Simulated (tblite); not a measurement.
**Geometry relaxation, with input and output: C$_{4}$H$_{10}$Ge$_{2}$ (part 1 of 2)**

System: C$_{4}$H$_{10}$Ge$_{2}$, SMILES CC#[C][GeH2][CH2][GeH3].
Method: GFN2-xTB geometry optimisation, gas phase (tblite 0.8.0).

It belongs to a series of runs on one base structure; here: H on Ge replaced by propynyl.

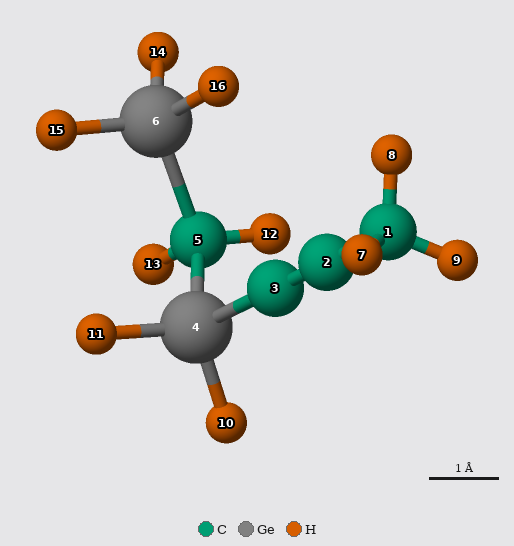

Fig. 1: The input geometry (ball-and-stick view, seen at a tilt; atoms are numbered from 1 in the order of the input). Sticks mark near contacts. Bond lengths as drawn: C–C 1.20 to 1.47 Å, C–Ge 1.89 to 1.94 Å, C–H 1.10 to 1.12 Å and Ge–H 1.54 to 1.56 Å.

**Input file**
```
{"job": {"kind": "relax", "xc": "GFN2-xTB", "basis": "xTB"}, "charge": 0, "multiplicity": 1}
C      3.170800     1.277700    -0.234800
C      2.046600     0.335100    -0.183300
C      1.144700    -0.454300    -0.120000
Ge    -0.309700    -1.664800    -0.050800
C     -1.981100    -0.724800    -0.333000
Ge    -2.244400     0.594700     1.062900
H      3.984700     0.934300     0.420700
H      2.820800     2.282500     0.110300
H      3.535300     1.350200    -1.276800
H     -0.134200    -2.755100    -1.133100
H     -0.343300    -2.346900     1.351900
H     -1.948500    -0.215700    -1.322900
H     -2.826700    -1.444100    -0.317800
H     -3.573400     1.340400     0.828500
H     -2.278600    -0.111500     2.441900
H     -1.070500     1.611200     1.053400
```

The first line tells a small driver script what to run in tblite; the rest is the geometry in Å.

Run on 1 CPU thread, shared host.

Launched with:
```bash
OMP_NUM_THREADS=1 python <driver script> task.json out
```

**The program's output**
```
step      E/eV     max force
  0    -473.87916    1.341
  1    -473.93404    2.197
  2    -473.98147    1.025
  3    -474.00430    0.386
  4    -474.01843    0.237
  5    -474.02550    0.253
  6    -474.02942    0.208
  7    -474.03197    0.125
  8    -474.03415    0.167
  9    -474.03685    0.187
 10    -474.03914    0.139
 11    -474.04046    0.101
 12    -474.04109    0.054
 13    -474.04151    0.073
 14    -474.04191    0.066
 15    -474.04224    0.046
 16    -474.04244    0.035
 17    -474.04258    0.035
 18    -474.04273    0.045
 19    -474.04294    0.062
 20    -474.04318    0.056
 21    -474.04339    0.040
 22    -474.04355    0.029
 23    -474.04367    0.039
 24    -474.04383    0.047
 25    -474.04402    0.041
 26    -474.04424    0.048
 27    -474.04449    0.048
 28    -474.04474    0.062
 29    -474.04494    0.052
 30    -474.04507    0.026
 31    -474.04514    0.027
 32    -474.04519    0.021
 33    -474.04525    0.027
 34    -474.04531    0.021
 35    -474.04535    0.015
 36    -474.04537    0.011
 37    -474.04538    0.009
```

**Trajectory as extended XYZ (Å, eV, eV/Å), 30 of the 38 frames kept, from step=0 to step=37**
```
16
Properties=species:S:1:pos:R:3:forces:R:3 step=0 energy=-473.87916
C     3.1708    1.2777   -0.2348   -0.5090   0.1880  -0.0240
C     2.0466    0.3351   -0.1833    1.0750   0.8010   0.0150
C     1.1447   -0.4543   -0.1200   -0.4320  -0.4690   0.0110
Ge   -0.3097   -1.6648   -0.0508    0.3050  -0.8020   0.3320
C    -1.9811   -0.7248   -0.3330   -0.5980   0.0050  -0.7130
Ge   -2.2444    0.5947    1.0629    0.0770   0.5250   0.5840
H     3.9847    0.9343    0.4207   -0.3000   0.1110  -0.2500
H     2.8208    2.2825    0.1103    0.3190  -0.7490  -0.2980
H     3.5353    1.3502   -1.2768   -0.1430   0.0160   0.5480
H    -0.1342   -2.7551   -1.1331    0.0450   0.2820   0.3430
H    -0.3433   -2.3469    1.3519    0.1260   0.2370  -0.6210
H    -1.9485   -0.2157   -1.3229   -0.1920  -0.3920   0.5340
H    -2.8267   -1.4441   -0.3178    0.4310   0.4070  -0.1960
H    -3.5734    1.3404    0.8285    0.4310  -0.1700   0.1870
H    -2.2786   -0.1115    2.4419   -0.0260   0.4140  -0.5430
H    -1.0705    1.6112    1.0534   -0.6080  -0.4010   0.0900
16
Properties=species:S:1:pos:R:3:forces:R:3 step=1 energy=-473.93404
C     3.1635    1.2803   -0.2351    0.1090   0.1550  -0.0090
C     2.0619    0.3466   -0.1831   -1.6080  -1.4760   0.1720
C     1.1385   -0.4610   -0.1198    1.7100   1.3740  -0.1200
Ge   -0.3054   -1.6763   -0.0461    0.0200  -0.4710   0.1720
C    -1.9896   -0.7247   -0.3432   -0.0820   0.0600  -0.0260
Ge   -2.2433    0.6022    1.0712    0.0510   0.2320   0.2320
H     3.9804    0.9359    0.4171   -0.2530   0.1160  -0.2110
H     2.8254    2.2718    0.1061    0.1620  -0.3080  -0.1530
H     3.5332    1.3504   -1.2690   -0.0770   0.0480   0.3300
H    -0.1336   -2.7511   -1.1282    0.0670   0.1820   0.2750
H    -0.3415   -2.3435    1.3430    0.1210   0.1480  -0.4610
H    -1.9513   -0.2213   -1.3153   -0.1780  -0.1820   0.1170
H    -2.8205   -1.4383   -0.3206    0.1150   0.1700  -0.1960
H    -3.5672    1.3380    0.8312    0.3620  -0.1140   0.1950
H    -2.2790   -0.1056    2.4342   -0.0260   0.3620  -0.4170
H    -1.0792    1.6055    1.0547   -0.4930  -0.2970   0.1000
16
Properties=species:S:1:pos:R:3:forces:R:3 step=3 energy=-474.00430
C     3.1597    1.2795   -0.2354   -0.0500  -0.1240   0.0120
C     2.0577    0.3398   -0.1801    0.0120  -0.0350   0.0410
C     1.1513   -0.4544   -0.1209   -0.1140  -0.2320   0.0150
Ge   -0.3007   -1.6905   -0.0403    0.0380   0.1830  -0.0640
C    -1.9929   -0.7225   -0.3443    0.2330   0.0670   0.3000
Ge   -2.2418    0.6111    1.0800   -0.0250  -0.0730  -0.1270
H     3.9709    0.9397    0.4095   -0.0320  -0.0070  -0.0100
H     2.8309    2.2605    0.1006   -0.0190   0.0570  -0.0080
H     3.5301    1.3519   -1.2569    0.0010   0.0320  -0.0180
H    -0.1308   -2.7444   -1.1180    0.0950   0.0320   0.1400
H    -0.3367   -2.3382    1.3261    0.1180   0.0000  -0.1620
H    -1.9579   -0.2279   -1.3112   -0.1120  -0.0330  -0.0880
H    -2.8164   -1.4321   -0.3279   -0.0790   0.0060  -0.1290
H    -3.5535    1.3337    0.8387    0.2090  -0.0210   0.1720
H    -2.2800   -0.0919    2.4186   -0.0280   0.2370  -0.1730
H    -1.0976    1.5946    1.0586   -0.2470  -0.0890   0.0990
16
Properties=species:S:1:pos:R:3:forces:R:3 step=4 energy=-474.01843
C     3.1583    1.2753   -0.2351   -0.1100   0.0580  -0.0070
C     2.0571    0.3376   -0.1785   -0.1490  -0.1800   0.0370
C     1.1505   -0.4593   -0.1207    0.0990  -0.0310   0.0020
Ge   -0.2990   -1.6879   -0.0411    0.0190   0.1160  -0.0580
C    -1.9865   -0.7203   -0.3353   -0.0240  -0.0110  -0.0860
Ge   -2.2422    0.6106    1.0780   -0.0370  -0.0590  -0.0910
H     3.9681    0.9404    0.4077    0.0550  -0.0570   0.0630
H     2.8312    2.2607    0.0996   -0.0140  -0.0250  -0.0200
H     3.5296    1.3531   -1.2552   -0.0010   0.0060  -0.0510
H    -0.1278   -2.7424   -1.1125    0.0870   0.0110   0.0970
H    -0.3327   -2.3373    1.3189    0.1130  -0.0230  -0.0940
H    -1.9621   -0.2295   -1.3137   -0.0640  -0.0950   0.1240
H    -2.8183   -1.4313   -0.3327    0.0840   0.1080  -0.0630
H    -3.5455    1.3324    0.8445    0.1140   0.0180   0.1340
H    -2.2809   -0.0832    2.4113   -0.0290   0.1720  -0.0730
H    -1.1073    1.5903    1.0618   -0.1420  -0.0090   0.0860
16
Properties=species:S:1:pos:R:3:forces:R:3 step=5 energy=-474.02550
C     3.1554    1.2730   -0.2351   -0.0640   0.0870   0.0000
C     2.0558    0.3344   -0.1769   -0.1120  -0.1350   0.0190
C     1.1509   -0.4641   -0.1204    0.1310   0.0140  -0.0010
Ge   -0.2974   -1.6850   -0.0423   -0.0180   0.0590  -0.0500
C    -1.9833   -0.7191   -0.3313   -0.1120  -0.0480  -0.2220
Ge   -2.2430    0.6097    1.0756   -0.0330  -0.0610  -0.0800
H     3.9667    0.9400    0.4072    0.0490  -0.0620   0.0650
H     2.8312    2.2600    0.0984   -0.0340  -0.0360  -0.0110
H     3.5290    1.3539   -1.2543   -0.0160  -0.0160  -0.0550
H    -0.1242   -2.7406   -1.1068    0.0820  -0.0140   0.0500
H    -0.3279   -2.3369    1.3119    0.1040  -0.0390  -0.0350
H    -1.9661   -0.2325   -1.3130   -0.0230  -0.0710   0.1430
H    -2.8177   -1.4285   -0.3372    0.1090   0.0950  -0.0140
H    -3.5378    1.3317    0.8510    0.0110   0.0610   0.0960
H    -2.2821   -0.0740    2.4047   -0.0290   0.1020   0.0250
H    -1.1169    1.5869    1.0657   -0.0440   0.0640   0.0710
16
Properties=species:S:1:pos:R:3:forces:R:3 step=6 energy=-474.02942
C     3.1530    1.2723   -0.2351    0.0000   0.0480   0.0030
C     2.0546    0.3316   -0.1756   -0.0160  -0.0360   0.0030
C     1.1520   -0.4680   -0.1202    0.0960   0.0020  -0.0010
Ge   -0.2968   -1.6822   -0.0440   -0.0390  -0.0010  -0.0290
C    -1.9827   -0.7192   -0.3319   -0.0900  -0.0500  -0.1810
Ge   -2.2441    0.6080    1.0725   -0.0150  -0.0420  -0.0580
H     3.9662    0.9389    0.4077    0.0070  -0.0420   0.0330
H     2.8305    2.2594    0.0977   -0.0490  -0.0290  -0.0010
H     3.5282    1.3542   -1.2547   -0.0340  -0.0280  -0.0280
H    -0.1205   -2.7398   -1.1025    0.0760  -0.0290   0.0160
H    -0.3232   -2.3373    1.3071    0.0920  -0.0400  -0.0100
H    -1.9690   -0.2351   -1.3109    0.0000  -0.0100   0.0460
H    -2.8160   -1.4256   -0.3401    0.0510   0.0230   0.0070
H    -3.5331    1.3325    0.8566   -0.0550   0.0860   0.0670
H    -2.2833   -0.0667    2.4013   -0.0290   0.0550   0.0780
H    -1.1234    1.5862    1.0692    0.0040   0.0930   0.0560
16
Properties=species:S:1:pos:R:3:forces:R:3 step=8 energy=-474.03415
C     3.1515    1.2725   -0.2348    0.0460  -0.0370   0.0050
C     2.0548    0.3287   -0.1744    0.0880   0.0690  -0.0120
C     1.1563   -0.4737   -0.1200    0.0010  -0.0390  -0.0040
Ge   -0.2981   -1.6791   -0.0472    0.0110  -0.0640   0.0090
C    -1.9847   -0.7215   -0.3389    0.0160  -0.0040   0.0140
Ge   -2.2458    0.6041    1.0662    0.0030   0.0440   0.0280
H     3.9655    0.9357    0.4096   -0.0420   0.0060  -0.0200
H     2.8265    2.2581    0.0973   -0.0420  -0.0150   0.0090
H     3.5254    1.3528   -1.2565   -0.0390  -0.0260   0.0210
H    -0.1122   -2.7410   -1.0976    0.0620  -0.0390  -0.0180
H    -0.3131   -2.3401    1.3016    0.0630  -0.0230  -0.0070
H    -1.9719   -0.2367   -1.3097    0.0080   0.0750  -0.1490
H    -2.8138   -1.4235   -0.3430   -0.0820  -0.1020  -0.0010
H    -3.5317    1.3383    0.8661   -0.0690   0.0720   0.0330
H    -2.2863   -0.0562    2.4023   -0.0240   0.0200   0.0660
H    -1.1299    1.5906    1.0760    0.0010   0.0640   0.0280
16
Properties=species:S:1:pos:R:3:forces:R:3 step=9 energy=-474.03685
C     3.1517    1.2724   -0.2345    0.0280  -0.0580   0.0040
C     2.0561    0.3278   -0.1740    0.0750   0.0580  -0.0120
C     1.1603   -0.4774   -0.1200   -0.0380  -0.0450  -0.0070
Ge   -0.2988   -1.6789   -0.0492    0.0620  -0.0630   0.0140
C    -1.9863   -0.7234   -0.3443    0.0420   0.0290   0.0830
Ge   -2.2469    0.6029    1.0630   -0.0070   0.0920   0.0760
H     3.9644    0.9336    0.4106   -0.0340   0.0270  -0.0300
H     2.8226    2.2565    0.0973   -0.0230  -0.0070   0.0110
H     3.5225    1.3510   -1.2574   -0.0210  -0.0150   0.0290
H    -0.1051   -2.7431   -1.0952    0.0490  -0.0400  -0.0340
H    -0.3048   -2.3427    1.2984    0.0410  -0.0150  -0.0020
H    -1.9733   -0.2357   -1.3126    0.0040   0.0710  -0.1730
H    -2.8143   -1.4250   -0.3445   -0.1020  -0.1170  -0.0160
H    -3.5334    1.3444    0.8730   -0.0420   0.0420   0.0160
H    -2.2889   -0.0493    2.4055   -0.0190   0.0110   0.0300
H    -1.1334    1.5958    1.0811   -0.0140   0.0310   0.0100
16
Properties=species:S:1:pos:R:3:forces:R:3 step=10 energy=-474.03914
C     3.1521    1.2718   -0.2342   -0.0050  -0.0500   0.0020
C     2.0578    0.3271   -0.1738    0.0260   0.0110  -0.0090
C     1.1643   -0.4810   -0.1203   -0.0500  -0.0310  -0.0110
Ge   -0.2981   -1.6800   -0.0508    0.0820  -0.0410   0.0050
C    -1.9877   -0.7247   -0.3489    0.0300   0.0480   0.0910
Ge   -2.2482    0.6035    1.0614   -0.0220   0.1040   0.0900
H     3.9630    0.9321    0.4112   -0.0060   0.0370  -0.0220
H     2.8187    2.2547    0.0974   -0.0020  -0.0040   0.0110
H     3.5195    1.3491   -1.2578    0.0020  -0.0030   0.0200
H    -0.0975   -2.7458   -1.0937    0.0360  -0.0390  -0.0430
H    -0.2962   -2.3455    1.2954    0.0220  -0.0130   0.0100
H    -1.9745   -0.2338   -1.3178    0.0000   0.0290  -0.1140
H    -2.8161   -1.4281   -0.3462   -0.0640  -0.0750  -0.0270
H    -3.5358    1.3509    0.8798   -0.0130   0.0130   0.0030
H    -2.2917   -0.0426    2.4091   -0.0140   0.0040   0.0000
H    -1.1370    1.6013    1.0862   -0.0220   0.0090  -0.0050
16
Properties=species:S:1:pos:R:3:forces:R:3 step=11 energy=-474.04046
C     3.1521    1.2710   -0.2339   -0.0260  -0.0240   0.0000
C     2.0588    0.3264   -0.1738   -0.0150  -0.0310  -0.0040
C     1.1663   -0.4831   -0.1207   -0.0370  -0.0110  -0.0130
Ge   -0.2964   -1.6817   -0.0516    0.0530  -0.0170  -0.0100
C    -1.9885   -0.7246   -0.3507    0.0050   0.0450   0.0570
Ge   -2.2494    0.6058    1.0623   -0.0310   0.0730   0.0630
H     3.9621    0.9318    0.4112    0.0190   0.0330  -0.0090
H     2.8164    2.2533    0.0976    0.0080  -0.0040   0.0080
H     3.5177    1.3478   -1.2576    0.0170   0.0050   0.0070
H    -0.0923   -2.7482   -1.0936    0.0280  -0.0340  -0.0430
H    -0.2906   -2.3474    1.2939    0.0130  -0.0140   0.0180
H    -1.9751   -0.2324   -1.3224   -0.0020  -0.0180  -0.0220
H    -2.8180   -1.4310   -0.3477   -0.0010  -0.0120  -0.0280
H    -3.5376    1.3550    0.8838   -0.0020   0.0030  -0.0040
H    -2.2937   -0.0385    2.4114   -0.0110   0.0010  -0.0090
H    -1.1394    1.6049    1.0890   -0.0170   0.0060  -0.0100
16
Properties=species:S:1:pos:R:3:forces:R:3 step=13 energy=-474.04151
C     3.1511    1.2695   -0.2338   -0.0100   0.0060  -0.0010
C     2.0588    0.3245   -0.1740   -0.0170  -0.0340  -0.0020
C     1.1659   -0.4846   -0.1217   -0.0070   0.0060  -0.0140
Ge   -0.2935   -1.6840   -0.0526   -0.0300  -0.0120  -0.0170
C    -1.9890   -0.7225   -0.3494   -0.0050   0.0130   0.0070
Ge   -2.2516    0.6105    1.0656   -0.0170   0.0010  -0.0040
H     3.9625    0.9333    0.4107    0.0200   0.0180   0.0010
H     2.8154    2.2520    0.0981    0.0020  -0.0090   0.0040
H     3.5174    1.3473   -1.2570    0.0130   0.0040  -0.0010
H    -0.0878   -2.7512   -1.0958    0.0180  -0.0150  -0.0270
H    -0.2867   -2.3493    1.2938    0.0120  -0.0130   0.0090
H    -1.9756   -0.2328   -1.3254    0.0030  -0.0390   0.0620
H    -2.8185   -1.4328   -0.3498    0.0510   0.0450  -0.0090
H    -3.5391    1.3578    0.8858   -0.0160   0.0110  -0.0050
H    -2.2954   -0.0363    2.4125   -0.0120  -0.0010   0.0040
H    -1.1415    1.6076    1.0901   -0.0050   0.0190  -0.0070
16
Properties=species:S:1:pos:R:3:forces:R:3 step=14 energy=-474.04191
C     3.1503    1.2688   -0.2338    0.0060   0.0090   0.0000
C     2.0586    0.3230   -0.1742    0.0000  -0.0180  -0.0020
C     1.1651   -0.4854   -0.1225    0.0010   0.0070  -0.0140
Ge   -0.2930   -1.6852   -0.0535   -0.0500  -0.0180  -0.0100
C    -1.9891   -0.7211   -0.3480    0.0080  -0.0060   0.0020
Ge   -2.2530    0.6126    1.0671   -0.0040  -0.0200  -0.0240
H     3.9631    0.9346    0.4104    0.0100   0.0100   0.0000
H     2.8152    2.2513    0.0984   -0.0050  -0.0100   0.0010
H     3.5178    1.3472   -1.2568    0.0050   0.0020   0.0010
H    -0.0855   -2.7529   -1.0976    0.0100  -0.0030  -0.0150
H    -0.2848   -2.3504    1.2941    0.0110  -0.0100  -0.0040
H    -1.9757   -0.2340   -1.3252    0.0090  -0.0230   0.0610
H    -2.8175   -1.4324   -0.3511    0.0410   0.0430   0.0050
H    -3.5401    1.3592    0.8865   -0.0240   0.0150  -0.0060
H    -2.2965   -0.0354    2.4129   -0.0120  -0.0010   0.0090
H    -1.1426    1.6091    1.0903   -0.0040   0.0210  -0.0050
16
Properties=species:S:1:pos:R:3:forces:R:3 step=15 energy=-474.04224
C     3.1498    1.2682   -0.2337    0.0160   0.0050   0.0000
C     2.0585    0.3213   -0.1744    0.0150  -0.0020  -0.0020
C     1.1643   -0.4862   -0.1235    0.0010   0.0040  -0.0130
Ge   -0.2933   -1.6866   -0.0545   -0.0410  -0.0210  -0.0010
C    -1.9889   -0.7200   -0.3467    0.0220  -0.0180   0.0070
Ge   -2.2544    0.6142    1.0678    0.0050  -0.0230  -0.0260
H     3.9639    0.9359    0.4102    0.0000   0.0030   0.0000
H     2.8146    2.2505    0.0988   -0.0120  -0.0080  -0.0010
H     3.5180    1.3472   -1.2565   -0.0020   0.0010   0.0020
H    -0.0829   -2.7546   -1.0994    0.0010   0.0090  -0.0050
H    -0.2826   -2.3516    1.2941    0.0080  -0.0070  -0.0150
H    -1.9757   -0.2354   -1.3241    0.0160   0.0020   0.0390
H    -2.8160   -1.4314   -0.3522    0.0150   0.0250   0.0190
H    -3.5414    1.3608    0.8872   -0.0240   0.0130  -0.0080
H    -2.2978   -0.0343    2.4135   -0.0120   0.0010   0.0080
H    -1.1438    1.6110    1.0906   -0.0080   0.0170  -0.0040
16
Properties=species:S:1:pos:R:3:forces:R:3 step=17 energy=-474.04258
C     3.1498    1.2677   -0.2337    0.0050  -0.0070   0.0010
C     2.0591    0.3194   -0.1747    0.0140   0.0000  -0.0020
C     1.1636   -0.4870   -0.1251   -0.0030  -0.0020  -0.0110
Ge   -0.2949   -1.6888   -0.0556    0.0200  -0.0070   0.0060
C    -1.9876   -0.7198   -0.3451    0.0190  -0.0140   0.0130
Ge   -2.2557    0.6149    1.0674    0.0020   0.0020  -0.0010
H     3.9647    0.9372    0.4101   -0.0020  -0.0030   0.0020
H     2.8133    2.2494    0.0991   -0.0140  -0.0050  -0.0020
H     3.5181    1.3471   -1.2563   -0.0030   0.0020   0.0000
H    -0.0802   -2.7559   -1.1013   -0.0110   0.0140   0.0000
H    -0.2797   -2.3534    1.2932    0.0030  -0.0080  -0.0170
H    -1.9748   -0.2364   -1.3217    0.0230   0.0250   0.0020
H    -2.8143   -1.4296   -0.3523   -0.0210  -0.0050   0.0270
H    -3.5437    1.3632    0.8878   -0.0050  -0.0040  -0.0110
H    -2.2997   -0.0329    2.4145   -0.0110   0.0060  -0.0030
H    -1.1457    1.6138    1.0908   -0.0160   0.0060  -0.0050
16
Properties=species:S:1:pos:R:3:forces:R:3 step=18 energy=-474.04273
C     3.1501    1.2675   -0.2336   -0.0050  -0.0090   0.0010
C     2.0597    0.3185   -0.1748    0.0060  -0.0060  -0.0020
C     1.1634   -0.4872   -0.1262   -0.0010  -0.0020  -0.0090
Ge   -0.2952   -1.6900   -0.0559    0.0450   0.0050   0.0030
C    -1.9865   -0.7203   -0.3442    0.0050  -0.0060   0.0090
Ge   -2.2561    0.6150    1.0671   -0.0050   0.0140   0.0120
H     3.9650    0.9376    0.4102    0.0010  -0.0040   0.0040
H     2.8124    2.2487    0.0992   -0.0120  -0.0040  -0.0020
H     3.5181    1.3472   -1.2563   -0.0010   0.0030  -0.0020
H    -0.0795   -2.7558   -1.1021   -0.0130   0.0110  -0.0030
H    -0.2786   -2.3544    1.2923    0.0020  -0.0130  -0.0100
H    -1.9737   -0.2360   -1.3203    0.0230   0.0230  -0.0030
H    -2.8141   -1.4288   -0.3514   -0.0240  -0.0110   0.0240
H    -3.5449    1.3641    0.8876    0.0070  -0.0140  -0.0120
H    -2.3009   -0.0323    2.4148   -0.0100   0.0090  -0.0080
H    -1.1469    1.6152    1.0907   -0.0170   0.0030  -0.0040
```

Timing: the GFN2-xTB geometry optimisation behind this (16 atoms in its input) took 0.25 s on one thread of Arm Neoverse V1, with a peak memory of 0.18 GiB. The machine was shared with other jobs, which can slow a run.
